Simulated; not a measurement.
# Simulated STM of Ir(111)-c(4x2)-O, fcc site, part 2 of 3

What would an STM show on Ir(111)-c(4x2)-O, fcc site at several biases?

Plane-wave DFT, PBE-D3(BJ), built-in PAW (the session's first sound run).

So far, work function, upper face (eV): step 2 (relaxation) 5.74.

## Step 3: Images and spectra

This step: plane-wave DFT, PBE-D3(BJ), built-in PAW; Tersoff-Hamann images.

In the Tersoff-Hamann model the current follows the density of the states between the Fermi level and the bias, at the tip's place. That density is a faint tail, so the mesh is dense, empty bands are added and converged tightly, and narrow windows give the spectrum.

Contents of input.yaml:

```yaml
crystal:
  lattice:
    - [5.4305800795, 0.0, 0.0]
    - [0.0, 4.7030203061, 0.0]
    - [0.0, 0.0, 25.0648275546]
  atoms:
    - { symbol: Ir, position: [0.0, 0.0, 0.3391206256] }
    - { symbol: Ir, position: [0.25, 0.5, 0.3391206256] }
    - { symbol: Ir, position: [0.5, 0.0, 0.3391206256] }
    - { symbol: Ir, position: [0.75, 0.5, 0.3391206256] }
    - { symbol: Ir, position: [0.0, 0.66666667, 0.4275722628] }
    - { symbol: Ir, position: [0.25, 0.16666667, 0.4275722628] }
    - { symbol: Ir, position: [0.5, 0.66666667, 0.4275722628] }
    - { symbol: Ir, position: [0.75, 0.16666667, 0.4275722628] }
    - { symbol: Ir, position: [4.88264e-05, 0.333286372, 0.5144292258] }
    - { symbol: Ir, position: [0.25, 0.8297299751, 0.515313593] }
    - { symbol: Ir, position: [0.4999511736, 0.333286372, 0.5144292258] }
    - { symbol: Ir, position: [0.75, 0.8366708356, 0.515756991] }
    - { symbol: Ir, position: [-0.0053944879, -0.0033238728, 0.6045593724] }
    - { symbol: Ir, position: [0.25, 0.4949221465, 0.6040469216] }
    - { symbol: Ir, position: [0.5053944879, -0.0033238728, 0.6045593724] }
    - { symbol: Ir, position: [0.75, 0.5095292203, 0.601897553] }
    - { symbol: O, position: [0.25, 0.1615964076, 0.656717567] }
kpoints:
  mp_grid: { grid: [12, 14, 1] }
hamiltonian:
  xc: pbe
  dispersion: d3bj
scf:
  occupations: { method: fermi_dirac, width: 0.05 }
  convergence: { dr2_threshold: 1.0e-09 }
  n_extra_bands: 33
efield:
  axis: 3
  dipole_correction: true
  ramp_position: 0.97
  ramp_width: 0.06
output:
  band_densities:
    - { e_range: [-0.2, 0] }
    - { e_range: [-0.7, 0] }
    - { e_range: [-1.5, 0] }
    - { e_range: [0, 0.2] }
    - { e_range: [0, 0.7] }
    - { e_range: [0, 1.5] }
    - { e_range: [-2.0, -1.8] }
    - { e_range: [-1.8, -1.6] }
    - { e_range: [-1.6, -1.4] }
    - { e_range: [-1.4, -1.2] }
    - { e_range: [-1.2, -1.0] }
    - { e_range: [-1.0, -0.8] }
    - { e_range: [-0.8, -0.6] }
    - { e_range: [-0.6, -0.4] }
    - { e_range: [-0.4, -0.2] }
    - { e_range: [0.2, 0.4] }
    - { e_range: [0.4, 0.6] }
    - { e_range: [0.6, 0.8] }
    - { e_range: [0.8, 1.0] }
    - { e_range: [1.0, 1.2] }
    - { e_range: [1.2, 1.4] }
    - { e_range: [1.4, 1.6] }
    - { e_range: [1.6, 1.8] }
    - { e_range: [1.8, 2.0] }
  band_residual_tolerance: 0.0001
  dos: { projected: true, e_range: [-5, 4] }
  write_potential: true
  write_density: true
  volumetric_format: npy
```

On the command line:

```bash
$ dft run input.yaml --threads 4 --pin off --max-ram 6144MiB --backend cpu --events-out ev --progress --plain --runs-dir out
```

Numbers of over 12 decimals in the logs are rounded to 6 here.

Output:

```text
[...]
Crystal: 17 atoms, lattice volume = 640.159 Å³
Basis set: ecut = 420 eV, 12447 PW (Γ)
Bands: 172, of which v1, the nominal top of the filled ones, is band 139 counted from 1 (138 counted from 0)
Symmetry: 2 space group operations
[...]
k-points: 56 of 168 (time reversal used)
[...]
SCF iter   1: F=—  HF=-191533.287947 eV  |F-HF|=—  |Δ(HF+E_count)|=         —  Δρ=6.36e-3  dr2=1.07e0  ethr=1.77e-3  p=-0.055 e·Å  D=-1.56e-2 V/Å  ΔV_dip=0.39 eV  dr2_dipole=7.58e-2  V_vac-E_F(+/−)=5.58/5.19 eV  ⟨swp⟩=8.0  Hψ=41706  notcnv=0  defer=468
[...]
SCF iter  13: F=-191533.267310 eV  HF=-191533.267310 eV  |F-HF|=5.82e-10  |Δ(HF+E_count)|=  2.04e-10  Δρ=2.38e-8  dr2=4.82e-12  ethr=1.00e-12  p=-0.038 e·Å  D=-1.07e-2 V/Å  ΔV_dip=0.27 eV  dr2_dipole=2.03e-14  V_vac-E_F(+/−)=5.75/5.48 eV  ⟨swp⟩=3.5  Hψ=23028  notcnv=0
SCF 1 converged in 13 iterations: F = -191533.267310 eV  dr2 = 4.82e-12
[...]
NSCF: frozen V_eff on 12 k-points
efield: sawtooth ramp at fractional position 0.9700 (kept from the solve that this one continues, or follows in the run), width 0.0600; the density the first Hamiltonian is built on has a dipole p = -0.038 e·Å; the dipole correction subtracts the counter field D = -1.07e-2 V/Å, which shifts the + side's vacuum level by +0.27 eV against the − side's; the planar-averaged density in the ramp window peaks in size at 2.7e-6 e/Å³
[...]
SCF converged after 13 iterations
an eigenvalue changed by more than its tolerance at an iteration that met the thresholds in force, so the SCF went on 2 times: the last check was not made
the last check of whether an eigenvalue changes by more than its tolerance under the output density was not made (no_room)
Free energy (F): -191533.267310 eV
[...]
Internal energy: -191533.118870 eV  (E = F + TS)
E sigma→0 (E₀):  -191533.193090 eV
Entropy (-TS):   -0.148440 eV (-8.732 meV/atom)
Fermi energy:    5.634602 eV
Dipole field:    D = -0.010725 V/Å  (p = -0.037944 e·Å, saw-weighted, corrected)
Work function:   Φ+ = 5.7468 eV   Φ− = 5.4780 eV
[...]
--- Band table (eV; the first three rows and the last of 56) ---
  k-point 0: bands = [... 135 lower, 5.4725, 5.6428, 5.7279, 5.8052, 5.8934, 6.0800, 6.3071, 6.3739, ... 29 higher]
  k-point 1: bands = [... 135 lower, 5.4162, 5.5617, 5.6454, 5.8109, 5.9695, 6.0727, 6.2960, 6.3747, ... 29 higher]
  k-point 2: bands = [... 135 lower, 5.2569, 5.3516, 5.6550, 5.8203, 6.0355, 6.1530, 6.2493, 6.2914, ... 29 higher]
  k-point 55: bands = [... 135 lower, 5.5287, 5.5636, 5.6454, 5.7522, 5.7525, 5.8192, 5.9153, 5.9795, ... 29 higher]
--- Band densities, each state counted as filled ---
  window                                       electrons  max residual (eV)  cut levels
  e_range: [-0.2, 0]                            2.857143             3.4e-6           0
  e_range: [-0.7, 0]                           11.452381             3.4e-6           0
  e_range: [-1.5, 0]                           27.857143             3.4e-6           0
  e_range: [0, 0.2]                             3.928571             1.4e-5           0
  e_range: [0, 0.7]                            14.702381             2.5e-5           0
  e_range: [0, 1.5]                            28.476190             2.5e-5           0
  e_range: [-2, -1.8]                           4.250000             1.9e-6           0
  e_range: [-1.8, -1.6]                         3.321429             1.3e-6           0
  e_range: [-1.6, -1.4]                         3.214286             1.5e-6           0
  e_range: [-1.4, -1.2]                         4.059524             1.4e-6           0
  e_range: [-1.2, -1]                           3.964286             1.4e-6           0
  e_range: [-1, -0.8]                           4.142857             2.2e-6           0
  e_range: [-0.8, -0.6]                         4.190476             2.2e-6           0
  e_range: [-0.6, -0.4]                         3.404762             2.2e-6           0
  e_range: [-0.4, -0.2]                         3.404762             2.2e-6           0
  e_range: [0.2, 0.4]                           4.464286             1.6e-5           0
  e_range: [0.4, 0.6]                           4.071429             2.4e-5           0
  e_range: [0.6, 0.8]                           4.547619             2.5e-5           0
  e_range: [0.8, 1]                             4.047619             1.8e-5           0
  e_range: [1, 1.2]                             3.714286             1.5e-5           0
  e_range: [1.2, 1.4]                           2.607143             9.8e-6           0
  e_range: [1.4, 1.6]                           1.642857             8.0e-6           0
  e_range: [1.6, 1.8]                           1.023810             7.7e-6           0
  e_range: [1.8, 2]                             0.940476             9.4e-6           0
```

Elapsed: 2.9 min, on 4 threads of Intel Xeon 6975P-C (Granite Rapids), shared host; peak memory 5 GiB.

This step gave:

- energy at zero smearing: -191533.1931 eV
- work function, upper face: 5.747 eV
- work function, lower face: 5.478 eV
- dipole along the normal: -0.03794 e·Å
- decay constant at -0.2 V: 1.348 Å⁻¹
- decay constant at -0.7 V: 1.362 Å⁻¹
- decay constant at -1.5 V: 1.409 Å⁻¹
- decay constant at +0.2 V: 1.320 Å⁻¹
- decay constant at +0.7 V: 1.300 Å⁻¹
- decay constant at +1.5 V: 1.219 Å⁻¹
- step between the vacuum levels: 0.2688 eV

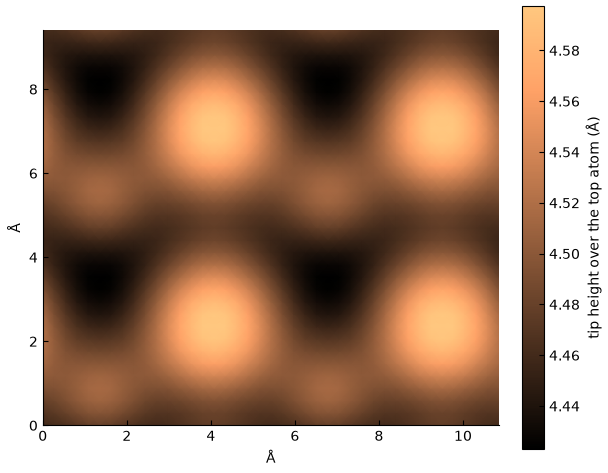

Tip height over the top atom over a1 and a2. Constant current at the density 1.011e-07 e/Å^3, sample bias +0.7 V. The cell is repeated, with its origin at the lower left corner.

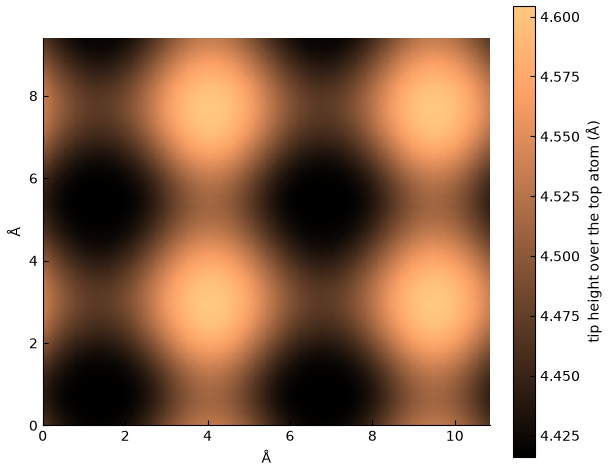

Tip height over the top atom over a1 and a2. Constant current at the density 6.045e-08 e/Å^3, sample bias -0.7 V. The cell is repeated, with its origin at the lower left corner.

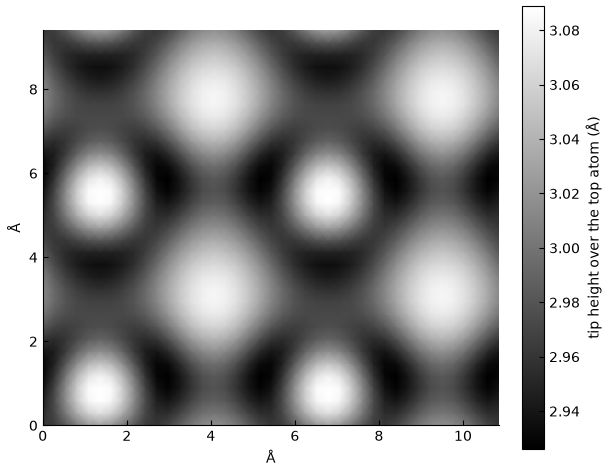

Tip height over the top atom over a1 and a2. Constant current at the density 7.973e-06 e/Å^3, sample bias -1.5 V. The cell is repeated, with its origin at the lower left corner.

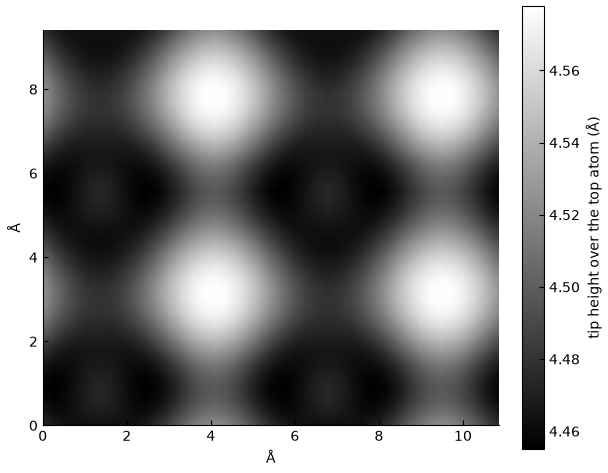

Tip height over the top atom over a1 and a2. Constant current at the density 1.138e-07 e/Å^3, sample bias -1.5 V. The cell is repeated, with its origin at the lower left corner.

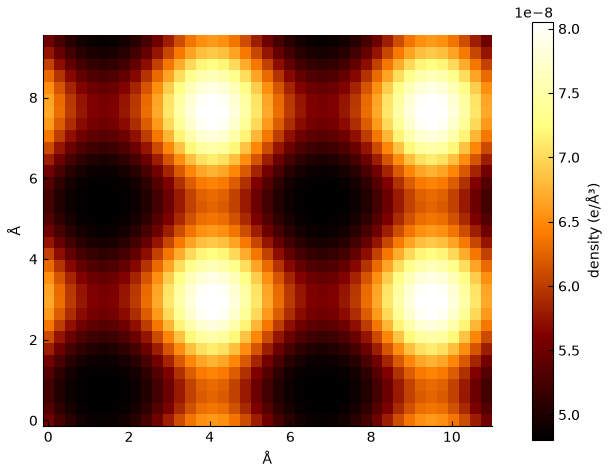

Density over a1 and a2. Constant height 4.5 Å over the top atom, sample bias -0.7 V. The cell is repeated, with its origin at the lower left corner.

Local density of states 4 A over the top atom against energy, zero at the Fermi level; values in e/(Å³ eV):

| energy (eV) | mean over the cell | over O (atom 17) | over Ir (atom 13) |
| --- | --- | --- | --- |
| -1.90 | 1.5e-7 | 1.6e-7 | 1.4e-7 |
| -1.70 | 1.5e-7 | 1.1e-7 | 1.7e-7 |
| -1.50 | 1.7e-7 | 2.2e-7 | 1.8e-7 |
| -1.30 | 2.7e-7 | 4.3e-7 | 2.9e-7 |
| -1.10 | 3.5e-7 | 3.3e-7 | 3.2e-7 |
| -0.90 | 2.9e-7 | 2.7e-7 | 2.5e-7 |
| -0.70 | 2.6e-7 | 2.8e-7 | 2.4e-7 |
| -0.50 | 2.9e-7 | 2.7e-7 | 2.8e-7 |
| -0.30 | 4.6e-7 | 3.5e-7 | 3.9e-7 |
| -0.10 | 3.1e-7 | 2.1e-7 | 2.6e-7 |
| 0.10 | 3.8e-7 | 4.8e-7 | 3.7e-7 |
| 0.30 | 6.1e-7 | 8.2e-7 | 5.5e-7 |
| 0.50 | 5.9e-7 | 5.1e-7 | 5.0e-7 |
| 0.70 | 5.3e-7 | 4.7e-7 | 4.4e-7 |
| 0.90 | 5.9e-7 | 7.1e-7 | 5.5e-7 |
| 1.10 | 1.3e-6 | 1.8e-6 | 1.3e-6 |
| 1.30 | 1.4e-6 | 2.3e-6 | 1.4e-6 |
| 1.50 | 1.9e-6 | 3.2e-6 | 2.2e-6 |
| 1.70 | 1.7e-6 | 2.1e-6 | 1.8e-6 |
| 1.90 | 3.9e-6 | 4.7e-6 | 4.1e-6 |

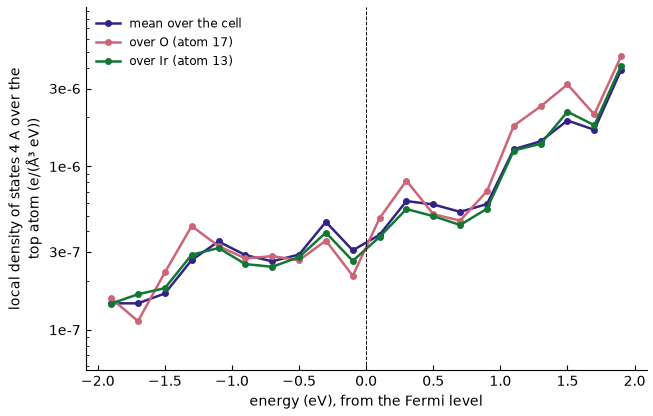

Local density of states 4 A over the top atom against energy.

States from 0 to 0.7 eV. Planar mean of the window's density against height over the top atom:

| height over the top atom (Å) | planar mean of the window's density (e/Å³) |
| --- | --- |
| 1.50 | 3.0e-4 |
| 1.75 | 1.5e-4 |
| 2.00 | 7.5e-5 |
| 2.25 | 3.8e-5 |
| 2.50 | 1.9e-5 |
| 2.75 | 9.9e-6 |
| 3.00 | 5.1e-6 |
| 3.25 | 2.6e-6 |
| 3.50 | 1.4e-6 |
| 3.75 | 7.1e-7 |
| 4.00 | 3.7e-7 |
| 4.25 | 1.9e-7 |
| 4.50 | 1.0e-7 |
| 4.75 | 5.3e-8 |
| 5.00 | 2.8e-8 |
| 5.25 | 1.5e-8 |
| 5.50 | 7.9e-9 |
| 5.75 | 4.2e-9 |
| 6.00 | 2.3e-9 |
| 6.25 | 1.2e-9 |
| 6.50 | 6.5e-10 |
| 6.75 | 3.5e-10 |
| 7.00 | 1.9e-10 |

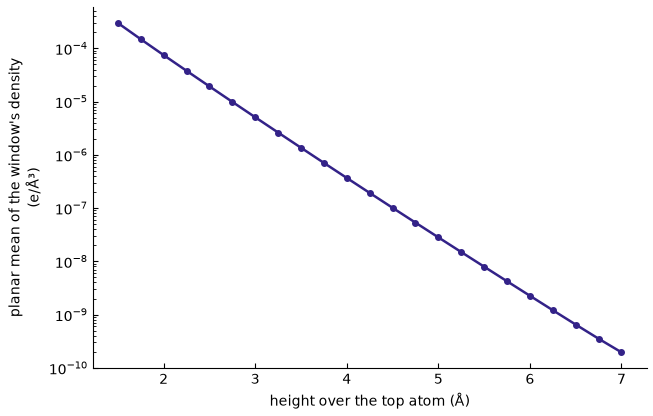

Planar mean of the window's density, plotted against height over the top atom.

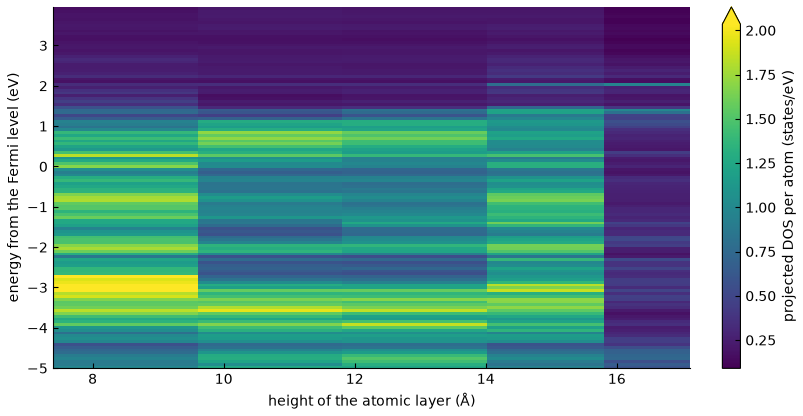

Projected DOS per atom over height of the atomic layer and energy from the Fermi level. Layers: Ir4 Ir4 Ir4 Ir4 O from below.

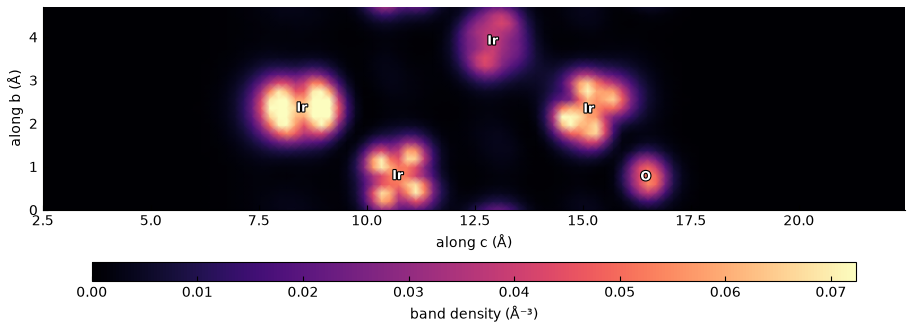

Band density in the cb plane at fractional x = 0.250, with atoms of Ir and O within 0.2 Å of it. The far vacuum is left out of the map.

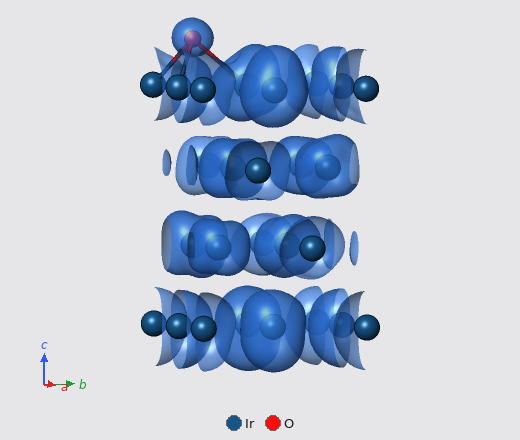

Surface of band density = 0.014 Å⁻³, which holds about 70 % of the integral of its size. Bonds to atoms that aren't drawn are left out.

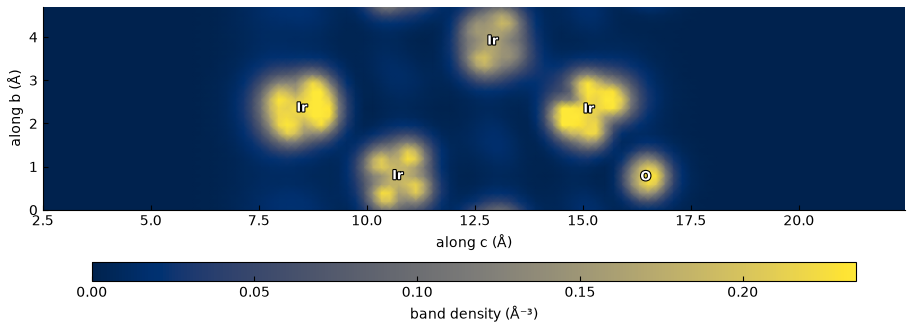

Band density in the cb plane at fractional x = 0.250, with atoms of Ir and O within 0.2 Å of it. The far vacuum is left out of the map.

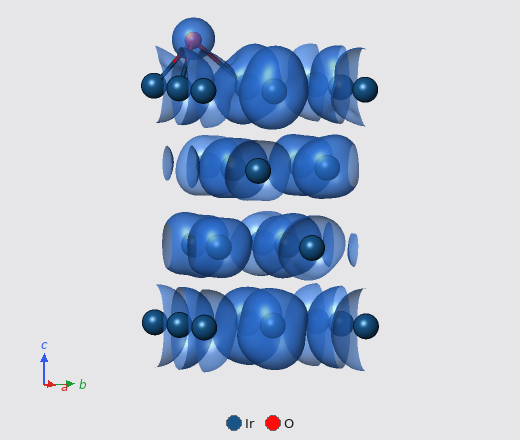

Surface of band density = 0.051 Å⁻³, which holds about 70 % of the integral of its size. Bonds to atoms that aren't drawn are left out.

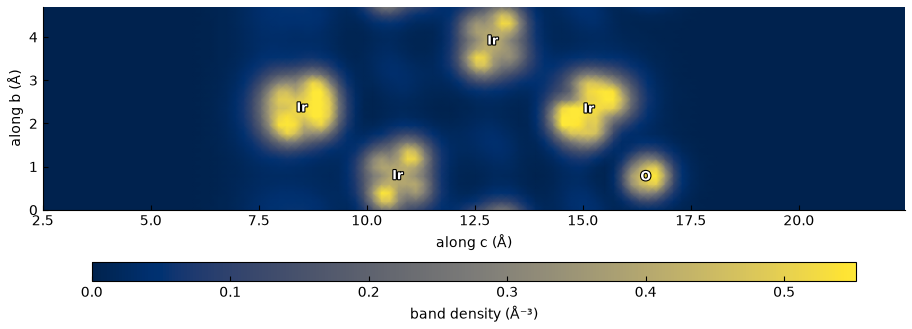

Band density in the cb plane at fractional x = 0.250, with atoms of Ir and O within 0.2 Å of it. The far vacuum is left out of the map.

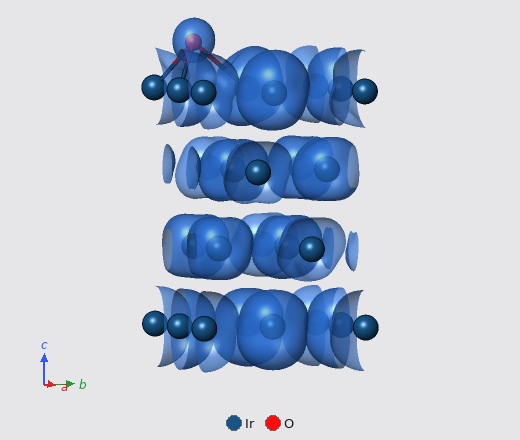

Surface of band density = 0.11 Å⁻³, which holds about 70 % of the integral of its size. Bonds to atoms that aren't drawn are left out.

By hand: a state at energy E under a flat barrier decays with κ = 0.512 √(barrier in eV) Å⁻¹. For the window at +0.2 V the mean barrier is 5.75 − (+0.10) = 5.65 eV, so κ = 1.22 Å⁻¹ for states at the zone centre; the fit gives 1.32 Å⁻¹. It is larger, as for states with momentum along the surface, which decay faster.

Over the biases and setpoints the corrugation runs from 0.12 to 0.35 Å.

[end of part 2 of 3]

[Logs are printed without paths, hosts, clocks, repeated set-up lines and the standing remarks that a program may print on its own settings, such as how far it seeks lower states.]

[Hosts, paths, dates, database ids (printed as entryN), source tags and the programs' standing remarks are cut or masked in the printed files.]
